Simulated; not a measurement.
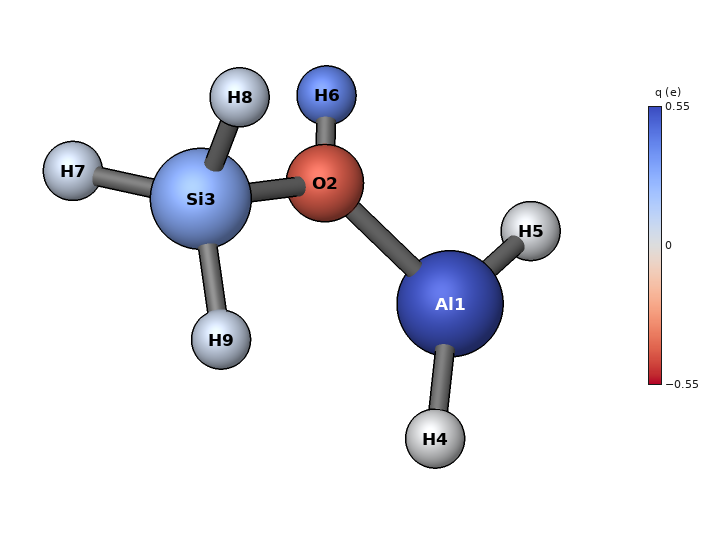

Atoms are coloured by their Mulliken charges. The species has charge +1 and is a spin singlet. The geometry was computed by an optimisation with PBE0-D4/def2-TZVP. No frequency run is at hand to confirm it as a minimum. Method: RKS PBE0-D4/def2-TZVP.

**Which atom carries the highest charge (most positive or least negative)?**

Al1 (0.53 e).

**And the lowest?**

O2 (−0.42 e).

Give the Mulliken charges atom by atom.

```tsv
atom	value (e)
Al1	0.53
O2	−0.42
Si3	0.28
H4	0.01
H5	0.01
H6	0.39
H7	0.07
H8	0.07
H9	0.07
```

Mulliken values depend strongly on the basis set and can even reverse the polarity of a bond.

The PBE0-D4/def2-TZVP relaxation behind this (9 atoms in its input) needed 24 s (wall time) on 2 threads of Arm Neoverse V1. The host was shared, and the program was a development build.
